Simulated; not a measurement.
# Structure: 1T-SnCl₂ bilayer

1T-SnCl₂ bilayer; a = 4.239 Å in the plane. This is the relaxed structure, by PBE with D3(BJ) dispersion.

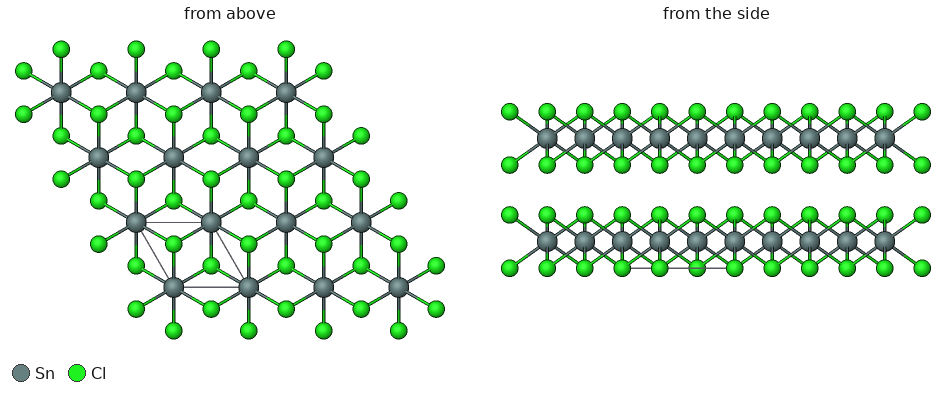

Two layers lie on one another. The gap between them, from the highest nuclei of one to the lowest of the next, measures 2.82 Å, and no bonds cross it. The closest atoms on its two sides are 3.73 Å apart. Around each Sn lie six Cl, at the corners of an octahedron, 2.87–2.88 Å away. Seen from above, the upper and lower neighbours of Sn show at different places, turned by about 60°, which tells the octahedron from a prism.

Measured cost: 3.6 min on 2 threads of Arm Neoverse V1, shared host (cell relaxation, PBE-D3(BJ), SnCl2, 6 atoms, k-mesh 12×12×1, cutoff 420 eV).
